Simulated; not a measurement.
# SnPtSe3: from a guess to a relaxed structure

Aim: relax a trial structure of SnPtSe3 and see where it ends.

Program: an electronic-structure code. Level of theory: DFT PBE, scalar-relativistic, plane waves, PAW. These are calculated values, not measurements.

### Step 1. The system as given

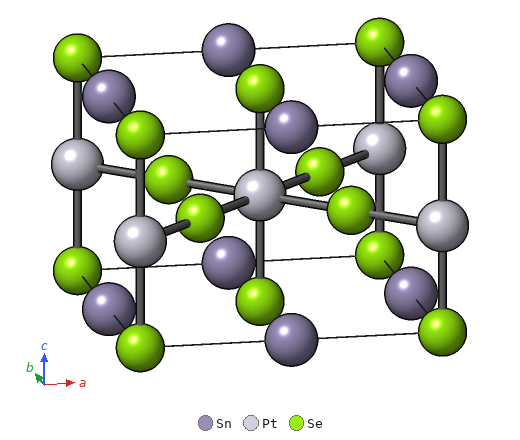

Start, viewed slightly off an axis; tin purple, platinum light grey, selenium green. Atoms on the faces are drawn again on the opposite ones. The cell drawn here is the conventional one.

Structure file:

```cif
data_structure
_symmetry_space_group_name_H-M 'Cmmm'
_symmetry_Int_Tables_number 65
_cell_length_a 6.6436
_cell_length_b 6.7238
_cell_length_c 4.7327
_cell_angle_alpha 90.000
_cell_angle_beta 90.000
_cell_angle_gamma 90.000
_cell_volume 211.42
loop_
_atom_site_label
_atom_site_type_symbol
_atom_site_symmetry_multiplicity
_atom_site_Wyckoff_symbol
_atom_site_fract_x
_atom_site_fract_y
_atom_site_fract_z
_atom_site_occupancy
Sn1 Sn 2 b 0.50000 0.00000 0.00000 1
Pt1 Pt 2 d 0.00000 0.00000 0.50000 1
Se1 Se 2 a 0.00000 0.00000 0.00000 1
Se2 Se 4 f 0.25000 0.25000 0.50000 1
```

The cell is invented: species swapped into a database cell of CaTiO3 (Cmmm, No. 65), with Sn on the Ca sites, Pt on the Ti sites and Se on the O sites. The dimensions are guesses.

### Step 2. Probe: one point on a coarse mesh

input.yaml

```yaml
crystal:
  lattice:
    - [3.32181952, -3.36191701, 0.0]
    - [3.32181952, 3.36191701, 0.0]
    - [0.0, 0.0, 4.73274691]
  atoms:
    - { symbol: Sn, position: [0.5, 0.5, 0.0] }
    - { symbol: Pt, position: [0.0, 0.0, 0.5] }
    - { symbol: Se, position: [0.0, 0.0, 0.0] }
    - { symbol: Se, position: [0.0, 0.5, 0.5] }
    - { symbol: Se, position: [0.5, 0.0, 0.5] }
basis:
  ecutwfc: 420
kpoints:
  mp_grid: { grid: [4, 4, 4] }
hamiltonian:
  xc: pbe
scf:
  occupations: { method: gaussian, width: 0.1 }
  lower_state_search: "off"
output:
  forces: true
  stress: true
  eigenvalues: true
```

The run is started by

```sh
dft run input.yaml --threads 1 --pin off --max-ram 2560MiB --backend cpu --events-out ev --progress --plain --runs-dir out
```

The log of the run, cut to the lines that bear on the results:

```text
[...]
SCF converged after 7 iterations
Free energy (F): -34952.899771 eV
[...]
E sigma→0 (E₀):  -34952.881489 eV
Entropy (-TS):   -0.036565 eV (-7.313 meV/atom)
Fermi energy:    12.088742 eV
[...]
--- Forces (eV/Å), atoms counted from 1 ---
  atom   1  Sn    -0.00000000     0.00000000     0.00000000
  atom   2  Pt    -0.00000000     0.00000000     0.00000000
  atom   3  Se     0.00000000     0.00000000     0.00000000
  atom   4  Se    -0.00000000     0.00000000     0.00000000
  atom   5  Se     0.00000000    -0.00000000     0.00000000
[...]
--- Stress (GPa, compression-positive) ---
       18.061860       0.000000       0.000000
        0.000000      17.857369       0.000000
        0.000000       0.000000      17.842582
  P = ⅓ Tr σ = 17.9206 GPa (179.206 kbar)
--- Band table (eV; the first three rows and the last of 21) ---
[...]
```

Wall time 5.6 s (1 thread of Intel Xeon Platinum 8259CL at 2.50GHz (Skylake/Cascade Lake), shared host); peak memory 0.48 GiB.

Read-out: pressure 17.9 GPa, largest force 0.00 eV/Å, gap on this mesh none (metal). A cheap, loose relaxation comes first.

### Step 3. Spin check on a coarse mesh

input.yaml, as its differences from that of step 2:

```diff
@@ -7,3 +7,3 @@
     - { symbol: Sn, position: [0.5, 0.5, 0.0] }
-    - { symbol: Pt, position: [0.0, 0.0, 0.5] }
+    - { symbol: Pt, position: [0.0, 0.0, 0.5], spin: 1.0 }
     - { symbol: Se, position: [0.0, 0.0, 0.0] }
@@ -24 +24,4 @@
   eigenvalues: true
+  populations: true
+magnetization:
+  spin_polarized: true
```

The run is started by

```sh
dft run input.yaml --threads 1 --pin off --max-ram 2560MiB --backend cpu --events-out ev --progress --plain --runs-dir out
```

The log of the run, cut to the lines that bear on the results:

```text
[...]
SCF converged after 18 iterations
Magnetization: 0.1750 μB (40.0875 up, 39.9125 down)
Absolute magnetization: 0.1794 μB (∫|ρ↑−ρ↓|, with the PAW one-centre terms)
Spin contamination: 0.0001 ħ² per cell (⟨S²⟩ above its minimum at these occupations)
[...]
        0.000000      17.859517       0.000000
        0.000000       0.000000      17.842755
  P = ⅓ Tr σ = 17.9240 GPa (179.240 kbar)
--- Band table (eV; the first three rows and the last of 42) ---
[...]
--- Löwdin populations: 5 sites ---
  site symbol       q [e]    m [muB]
     0     Sn     13.6565    -0.0062
     1     Pt     17.4989     0.0207
     2     Se     16.1903     0.0542
     3     Se     16.1870     0.0526
     4     Se     16.1870     0.0526
  spilling = 0.003502 (of n_electrons = 80.000000)
```

Run time: 26 s. Hardware: 1 thread of Intel Xeon Platinum 8259CL at 2.50GHz (Skylake/Cascade Lake), shared host; peak memory 0.54 GiB.

By site:

```
atom  moment in the atom's sphere (μB)  Löwdin electrons
 Sn1                              0.00             13.66
 Pt2                              0.02             17.50
 Se3                              0.03             16.19
 Se4                              0.03             16.19
 Se5                              0.03             16.19
```

The Löwdin counts miss 0.28 of the 80 electrons, which the atomic orbitals do not span, so they are no charges.

The same cell is solved with trial moments on Pt. The largest site moment that stays is 0.03 μB and the cell's total 0.17 μB. The workflow keeps spin only above 0.25 μB on a site, so the next run goes without spin.

(Part 1 of 3 ends here.)
